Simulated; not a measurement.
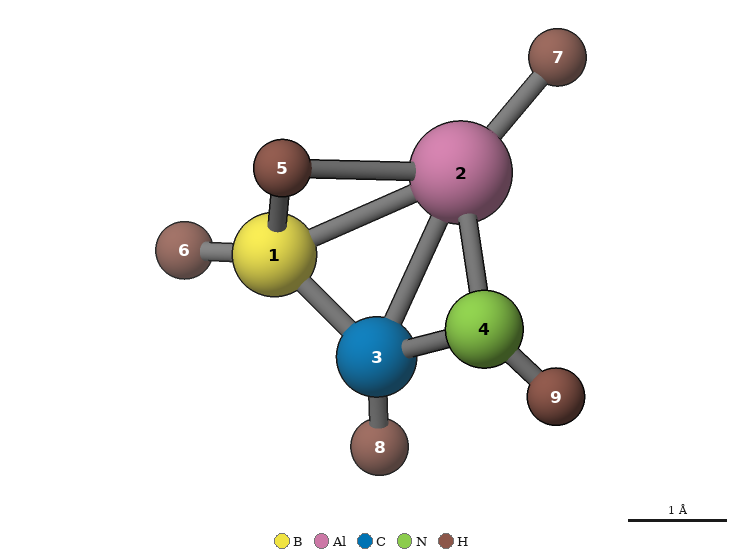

The computed structure is the end point of a PBE0-D4/def2-TZVP optimisation. No frequency run is at hand to confirm it as a minimum.

> What is the dihedral angle N4–Al2–H5–B1?

72° in size, that is gauche.

Timing: the PBE0-D4/def2-TZVP run behind this (9 atoms in its input) took 20 s of wall time on 2 threads of AMD EPYC 9R45. The host was shared, so the time is rough. The program was a development build.
